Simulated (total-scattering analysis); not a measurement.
# Bcc Ta on heating

432 atoms of bcc Ta were heated step by step at zero pressure. The method: classical molecular dynamics, EAM Cu-Ta potential (Zhou, Johnson and Wadley, Phys. Rev. B 69, 144113 (2004)). Each point is an average over 5.2 ps; the energy holds the mean potential energy and 3/2 kT of motion. The run at 3030 K is left out, neither a sound crystal nor a full liquid.

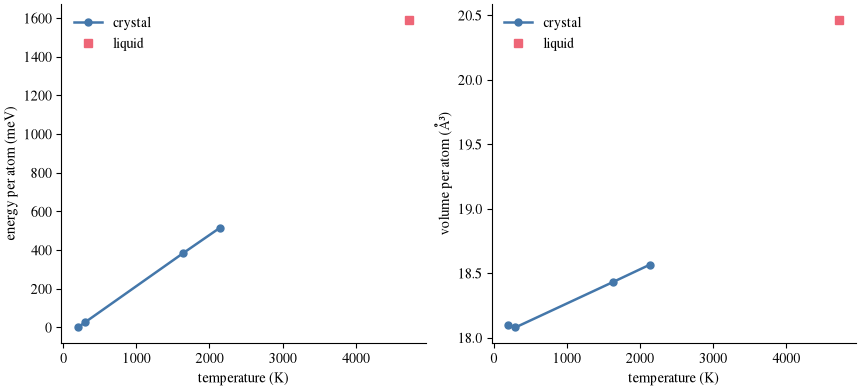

In the crystal the energy rises in a nearly straight line. Up to 1640 K its slope is 3.09 k per atom (k is Boltzmann's constant). Classical mechanics gives 3 k for atoms on harmonic springs, half in motion and half in the springs: the rule of Dulong and Petit. Quantum effects, which this run leaves out, would lower it at low temperature. The volume per atom grows with it. A straight line up to 1640 K means a linear expansion coefficient of 4.5 × 10⁻⁶ per K (a third of the relative slope of the volume). That is this potential's value, not a measured one. The crystal still holds at 2140 K, and the run at 4730 K is liquid. A periodic crystal has no surface where melting could begin and overheats, so these runs only say that the potential's melting point lies below 4730 K.

| T (K) | state | energy from the first point (meV/atom) | volume (Å³/atom) |
| --- | --- | --- | --- |
| 200 | crystal | 0.0 | 18.096 |
| 300 | crystal | 26.8 | 18.080 |
| 1640 | crystal | 383.8 | 18.433 |
| 2140 | crystal | 514.2 | 18.567 |
| 4730 | liquid | 1591.8 | 20.467 |

Values given without a source come from calculations.

Run time: 12 s on 1 thread of AMD EPYC 9B45 (Zen 5), shared host (LAMMPS, dynamics of 29009 steps in all, Ta, 432 atoms).
